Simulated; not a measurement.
## Nudged elastic band of CH5AlO

- system: CH5AlO, SMILES [CH3][AlH][OH]
- method: RKS B3LYP-D4/cc-pVDZ

It belongs to a series of runs on one base structure; here: band between the two ends.

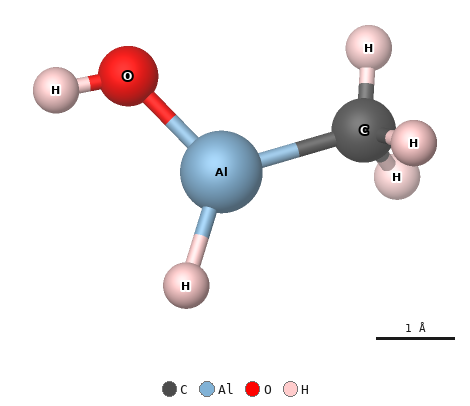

Fig. 1: The starting structure (ball-and-stick view, seen at a tilt). Sticks mark near contacts. Bond lengths as drawn: Al–C 1.96 Å, Al–H 1.59 Å, Al–O 1.74 Å, C–H 1.10 to 1.11 Å and H–O 0.96 Å.

**Input**
```yaml
crystal:
  periodic: [false, false, false]
  atoms:
    - { symbol: C, position_ang: [-0.783027, 0.988124, -0.07311] }
    - { symbol: Al, position_ang: [0.597929, -0.385613, -0.252015] }
    - { symbol: O, position_ang: [0.532315, -1.695949, 0.885139] }
    - { symbol: H, position_ang: [-0.335013, 1.979702, 0.122159] }
    - { symbol: H, position_ang: [-1.480326, 0.760612, 0.749787] }
    - { symbol: H, position_ang: [-1.370674, 1.087554, -1.003777] }
    - { symbol: H, position_ang: [1.752705, -0.379268, -1.349808] }
    - { symbol: H, position_ang: [1.178291, -2.412361, 0.865825] }
basis:
  gaussian: { orbitals: cc-pVDZ }
hamiltonian:
  xc: b3lyp
  dispersion: d4
neb:
  order_check: false
  images: 5
  f_tol: 0.05
  max_iterations: 60
  final_atoms:
    - { symbol: C, position_ang: [-0.78721607, 0.98319481, -0.09006362] }
    - { symbol: Al, position_ang: [0.68776655, -0.30128585, -0.07818957] }
    - { symbol: O, position_ang: [0.28699474, -1.92487878, 0.38858204] }
    - { symbol: H, position_ang: [-0.81569476, 1.56609293, -1.02764942] }
    - { symbol: H, position_ang: [-0.67396108, 1.71419676, 0.73118233] }
    - { symbol: H, position_ang: [-1.76159271, 0.48387495, 0.03765875] }
    - { symbol: H, position_ang: [2.19892136, 0.0392846, -0.45000953] }
    - { symbol: H, position_ang: [0.95698198, -2.61767842, 0.43268902] }
  initial_path:
    images:
      - { positions_ang: [[-0.783027, 0.988124, -0.07311], [0.597929, -0.385613, -0.252015], [0.532315, -1.695949, 0.885139], [-0.335013, 1.979702, 0.122159], [-1.480326, 0.760612, 0.749787], [-1.370674, 1.087554, -1.003777], [1.752705, -0.379268, -1.349808], [1.178291, -2.412361, 0.865825]] }
      - { positions_ang: [[-0.76001732, 0.9667824, -0.0608196], [0.62077962, -0.38699658, -0.27820843], [0.47901731, -1.83601359, 0.65131669], [-0.34999274, 1.97148144, -0.07205785], [-1.3199481, 0.84448543, 0.843437], [-1.47784997, 0.94194822, -0.86724209], [1.86024931, -0.24128195, -1.23246489], [1.03996188, -2.31760436, 0.96023917]] }
      - { positions_ang: [[-0.73700763, 0.9454408, -0.0485292], [0.64363025, -0.38838016, -0.30440186], [0.42571961, -1.97607819, 0.41749438], [-0.36497247, 1.96326087, -0.2662747], [-1.15957019, 0.92835887, 0.937087], [-1.58502594, 0.79634244, -0.73070718], [1.96779362, -0.1032959, -1.11512179], [0.90163276, -2.22284773, 1.05465334]] }
      - { positions_ang: [[-0.71399795, 0.92409919, -0.03623879], [0.66648087, -0.38976375, -0.33059529], [0.37242192, -2.11614278, 0.18367207], [-0.37995221, 1.95504031, -0.46049155], [-0.99919229, 1.0122323, 1.030737], [-1.69220192, 0.65073666, -0.59417227], [2.07533793, 0.03469015, -0.99777868], [0.76330364, -2.12809109, 1.14906751]] }
      - { positions_ang: [[-0.73840399, 0.94379773, -0.0541804], [0.6735761, -0.36027111, -0.24646005], [0.34394619, -2.05238812, 0.25197539], [-0.52519973, 1.82539118, -0.64954417], [-0.89078188, 1.24622045, 0.93088545], [-1.71533218, 0.59511609, -0.38356193], [2.1165324, 0.03622163, -0.81518896], [0.82786309, -2.29128687, 0.91027468]] }
      - { positions_ang: [[-0.76281003, 0.96349627, -0.07212201], [0.68067132, -0.33077848, -0.16232481], [0.31547046, -1.98863345, 0.32027871], [-0.67044725, 1.69574205, -0.83859679], [-0.78237148, 1.48020861, 0.83103389], [-1.73846245, 0.53949552, -0.17295159], [2.15772688, 0.03775312, -0.63259925], [0.89242254, -2.45448264, 0.67148185]] }
      - { positions_ang: [[-0.78721607, 0.98319481, -0.09006362], [0.68776655, -0.30128585, -0.07818957], [0.28699474, -1.92487878, 0.38858204], [-0.81569476, 1.56609293, -1.02764942], [-0.67396108, 1.71419676, 0.73118233], [-1.76159271, 0.48387495, 0.03765875], [2.19892136, 0.0392846, -0.45000953], [0.95698198, -2.61767842, 0.43268902]] }
```

Launch command:
```bash
dft run input.yaml --threads 1 --pin off --max-ram 2048MiB --backend cpu --events-out ev --progress --plain --runs-dir out
```

**Output**
```
Engine: dft, aarch64-unknown-linux-gnu
Functional definition: B3LYP
  parameter a0 = 0.2
  parameter ax = 0.72
  parameter ac = 0.81
  exchange = (1 - a0 - ax)*slater_x + ax*b88_x + a0*exact_x
  correlation = (1 - ac)*vwn_rpa_c + ac*lyp_c
754 factors; integrals over basis functions are off by at most 3.3e-4 eV
mean field evaluation 1: about -9754.2269 eV, gradient 7.1e1 eV
mean field evaluation 2: about -9726.8545 eV, gradient 1.3e2 eV
mean field evaluation 4: about -9764.3778 eV, gradient 7.6e0 eV
mean field evaluation 8: about -9764.5222 eV, gradient 2.4e-2 eV
mean field -9764.52221354 eV, -358.8395727168 hartree, gradient 3.4e-5 eV, S^2 0.000000; 0 other end points of the search recorded, 0 dependent functions left out
the calculation of the forces begins
reference -9764.52244903 eV, -358.8395813710 hartree; 16, 16 occupied and 55, 55 virtual orbitals, 754 factors
754 factors; integrals over basis functions are off by at most 3.9e-4 eV
mean field evaluation 16: about -9726.8298 eV, gradient 1.3e2 eV
mean field -9764.52188457 eV, -358.8395606274 hartree, gradient 3.3e-5 eV, S^2 0.000000; 0 other end points of the search recorded, 0 dependent functions left out
[... from here on the field's lines of each further geometry are left out, up to the last ...]
NEB iter   1: max|band force component| = 1.096e1 eV/Å  barrier→ = 1.1217 eV  barrier← = 1.1214 eV  Δτ_max = 0.1874 Å  (158 SCF iters)
NEB iter   2: max|band force component| = 1.175e0 eV/Å  barrier→ = 0.3111 eV  barrier← = 0.3108 eV  Δτ_max = 0.1913 Å  (137 SCF iters)
NEB iter   3: max|band force component| = 9.911e-1 eV/Å  barrier→ = 0.1752 eV  barrier← = 0.1749 eV  Δτ_max = 0.1904 Å  (137 SCF iters)
NEB iter   4: max|band force component| = 1.008e0 eV/Å  barrier→ = 0.0790 eV  barrier← = 0.0787 eV  Δτ_max = 0.1878 Å  (129 SCF iters)
NEB iter   5: max|band force component| = 1.407e0 eV/Å  barrier→ = 0.0757 eV  barrier← = 0.0754 eV  Δτ_max = 0.1021 Å  (124 SCF iters)
NEB iter   6: max|band force component| = 2.475e0 eV/Å  barrier→ = 0.1875 eV  barrier← = 0.1872 eV  Δτ_max = 0.0491 Å  (122 SCF iters)
NEB iter   7: max|band force component| = 3.574e-1 eV/Å  barrier→ = 0.0258 eV  barrier← = 0.0255 eV  CI = image 3  Δτ_max = 0.1001 Å  (112 SCF iters)
NEB iter   8: max|band force component| = 1.781e-1 eV/Å  barrier→ = 0.0121 eV  barrier← = 0.0118 eV  CI = image 3  Δτ_max = 0.0661 Å  (116 SCF iters)
NEB iter   9: max|band force component| = 1.395e-1 eV/Å  barrier→ = 0.0071 eV  barrier← = 0.0068 eV  CI = image 3  Δτ_max = 0.1334 Å  (115 SCF iters)
NEB iter  10: max|band force component| = 1.527e-1 eV/Å  barrier→ = 0.0073 eV  barrier← = 0.0070 eV  CI = image 3  Δτ_max = 0.0671 Å  (111 SCF iters)
NEB iter  11: max|band force component| = 5.444e-2 eV/Å  barrier→ = 0.0049 eV  barrier← = 0.0046 eV  CI = image 3  Δτ_max = 0.0419 Å  (114 SCF iters)
the calculation of the forces begins
reference -9764.52012077 eV, -358.8394958090 hartree; 16, 16 occupied and 55, 55 virtual orbitals, 754 factors
754 factors; integrals over basis functions are off by at most 3.4e-4 eV
mean field -9764.51722226 eV, -358.8393892904 hartree, gradient 2.1e-5 eV, S^2 0.000000; 1 other end points of the search recorded, 0 dependent functions left out
the calculation of the forces begins
reference -9764.51746142 eV, -358.8393980797 hartree; 16, 16 occupied and 55, 55 virtual orbitals, 754 factors
NEB iter  12: max|band force component| = 3.634e-2 eV/Å  barrier→ = 0.0048 eV  barrier← = 0.0045 eV  CI = image 3  Δτ_max = 0.0000 Å  (228 SCF iters)
```

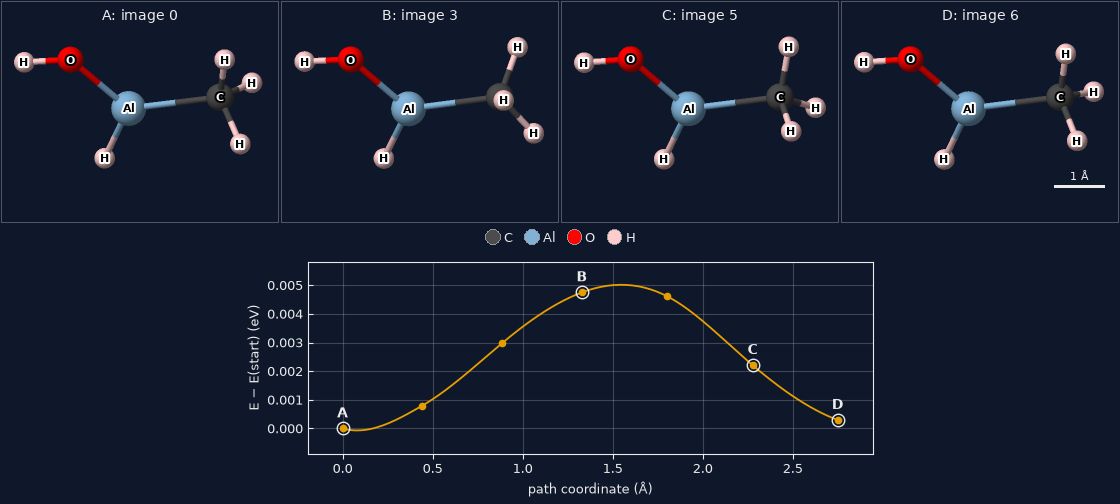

Fig. 2: Images of the last band (counted from 0; ball-and-stick, seen at a tilt) above the energy along the path; the line is a cubic interpolation that uses the forces. The highest image is number 3, 0.005 eV above the start and 0.004 eV above the end (the climbing image); start and end have the same energy. The path is 2.75 Å long. The band converged in 12 iterations.

```
Total energy: -9764.68062495 eV, -358.8453942286 hartree
Atom 0 at    -0.768105     1.000540    -0.082556 Å, force     0.012257    -0.010609     0.015062 eV/Å
Atom 1 at     0.670536    -0.323491    -0.166998 Å, force    -0.011425    -0.012998     0.005932 eV/Å
Atom 2 at     0.350763    -1.827671     0.640254 Å, force     0.001702     0.015520    -0.003799 eV/Å
Atom 3 at    -0.476676     1.978769    -0.497723 Å, force     0.001290     0.013999    -0.004958 eV/Å
Atom 4 at    -1.100312     1.152091     0.959424 Å, force     0.001735    -0.001774    -0.002937 eV/Å
Atom 5 at    -1.648316     0.643417    -0.646300 Å, force    -0.010701    -0.001659    -0.008817 eV/Å
Atom 6 at     2.068316    -0.136148    -0.908027 Å, force     0.002039     0.001788    -0.000602 eV/Å
Atom 7 at     0.995994    -2.544708     0.646126 Å, force     0.003104    -0.004267     0.000119 eV/Å
Dipole moment:     0.123987     0.002893    -0.061331 e Å
this run last wrote the band of iteration 12 to [file]
```

**The last band as extended XYZ (Å, eV, eV/Å)**
```
8
Properties=species:S:1:pos:R:3:forces:R:3 image=0 energy=-9764.68514
C    -0.7830    0.9881   -0.0731   -0.0038   0.0146   0.0020
Al    0.5979   -0.3856   -0.2520   -0.0024  -0.0011  -0.0002
O     0.5323   -1.6959    0.8851    0.0025   0.0010  -0.0005
H    -0.3350    1.9797    0.1222   -0.0067  -0.0144  -0.0040
H    -1.4803    0.7606    0.7498    0.0056   0.0004  -0.0063
H    -1.3707    1.0876   -1.0038    0.0052  -0.0003   0.0082
H     1.7527   -0.3793   -1.3498    0.0010   0.0004   0.0003
H     1.1783   -2.4124    0.8658   -0.0015  -0.0006   0.0004
8
Properties=species:S:1:pos:R:3:forces:R:3 image=1 energy=-9764.68434
C    -0.7747    0.9952   -0.0688    0.0019   0.0020   0.0040
Al    0.6279   -0.3600   -0.2202   -0.0112  -0.0069  -0.0160
O     0.4698   -1.7442    0.8156    0.0026   0.0048   0.0088
H    -0.3644    2.0197   -0.0914   -0.0016   0.0002   0.0026
H    -1.3589    0.8724    0.8579    0.0002   0.0004  -0.0013
H    -1.4786    0.9174   -0.9181    0.0043  -0.0007  -0.0005
H     1.8622   -0.2912   -1.2256    0.0027   0.0024   0.0043
H     1.1089   -2.4665    0.7948    0.0011  -0.0022  -0.0019
8
Properties=species:S:1:pos:R:3:forces:R:3 image=2 energy=-9764.68216
C    -0.7699    0.9983   -0.0735    0.0003   0.0130  -0.0152
Al    0.6547   -0.3365   -0.1900    0.0015  -0.0199  -0.0155
O     0.4070   -1.7893    0.7270   -0.0155   0.0132   0.0187
H    -0.4149    2.0189   -0.2950   -0.0003  -0.0039   0.0057
H    -1.2387    0.9982    0.9243   -0.0100  -0.0004   0.0141
H    -1.5669    0.7664   -0.8043    0.0049  -0.0014   0.0019
H     1.9775   -0.1996   -1.0670    0.0064   0.0015   0.0014
H     1.0435   -2.5137    0.7229    0.0127  -0.0021  -0.0111
8
Properties=species:S:1:pos:R:3:forces:R:3 image=3 energy=-9764.68039
C    -0.7681    1.0005   -0.0826    0.0123  -0.0106   0.0151
Al    0.6705   -0.3235   -0.1670   -0.0114  -0.0130   0.0059
O     0.3508   -1.8277    0.6403    0.0017   0.0155  -0.0038
H    -0.4767    1.9788   -0.4977    0.0013   0.0140  -0.0050
H    -1.1003    1.1521    0.9594    0.0017  -0.0018  -0.0029
H    -1.6483    0.6434   -0.6463   -0.0107  -0.0017  -0.0088
H     2.0683   -0.1361   -0.9080    0.0020   0.0018  -0.0006
H     0.9960   -2.5447    0.6461    0.0031  -0.0043   0.0001
8
Properties=species:S:1:pos:R:3:forces:R:3 image=4 energy=-9764.68052
C    -0.7741    0.9944   -0.0931    0.0015   0.0001   0.0016
Al    0.6818   -0.3121   -0.1385   -0.0088  -0.0110  -0.0361
O     0.3153   -1.8663    0.5420   -0.0074   0.0059   0.0188
H    -0.5695    1.8870   -0.7069    0.0005  -0.0003  -0.0001
H    -0.9484    1.3344    0.9437   -0.0035   0.0071   0.0064
H    -1.7191    0.5425   -0.4414    0.0050  -0.0023   0.0030
H     2.1339   -0.0659   -0.7462    0.0054   0.0051   0.0140
H     0.9722   -2.5712    0.5847    0.0073  -0.0045  -0.0076
8
Properties=species:S:1:pos:R:3:forces:R:3 image=5 energy=-9764.68293
C    -0.7814    0.9883   -0.0959    0.0034   0.0001   0.0062
Al    0.6829   -0.3092   -0.1150   -0.0071  -0.0030  -0.0212
O     0.2964   -1.8984    0.4673    0.0031   0.0003   0.0094
H    -0.6870    1.7449   -0.8930    0.0014  -0.0025  -0.0029
H    -0.7912    1.5336    0.8661   -0.0024   0.0028  -0.0006
H    -1.7606    0.4913   -0.1970    0.0015  -0.0008   0.0041
H     2.1692   -0.0147   -0.6080    0.0027   0.0033   0.0098
H     0.9639   -2.5931    0.5199   -0.0026  -0.0001  -0.0047
8
Properties=species:S:1:pos:R:3:forces:R:3 image=6 energy=-9764.68484
C    -0.7872    0.9832   -0.0901   -0.0104   0.0010  -0.0069
Al    0.6878   -0.3013   -0.0782   -0.0023  -0.0055   0.0008
O     0.2870   -1.9249    0.3886   -0.0004   0.0024  -0.0010
H    -0.8157    1.5661   -1.0276    0.0028  -0.0044   0.0025
H    -0.6740    1.7142    0.7312    0.0024   0.0047   0.0043
H    -1.7616    0.4839    0.0377    0.0034   0.0001   0.0010
H     2.1989    0.0393   -0.4500    0.0037   0.0013   0.0002
H     0.9570   -2.6177    0.4327    0.0008   0.0005  -0.0008
```

**Summary**

| quantity | value |
| --- | --- |
| outcome | converged |
| highest image above the start | 0.005 eV |
| highest image above the end | 0.004 eV |
| hardware | 1 thread of Arm Neoverse V2, 24 GiB of memory available, shared host |
| wall time | 1.8 min |
| peak memory | 0.13 GiB |

Whether the highest image is a saddle point, and of what order, was not checked.
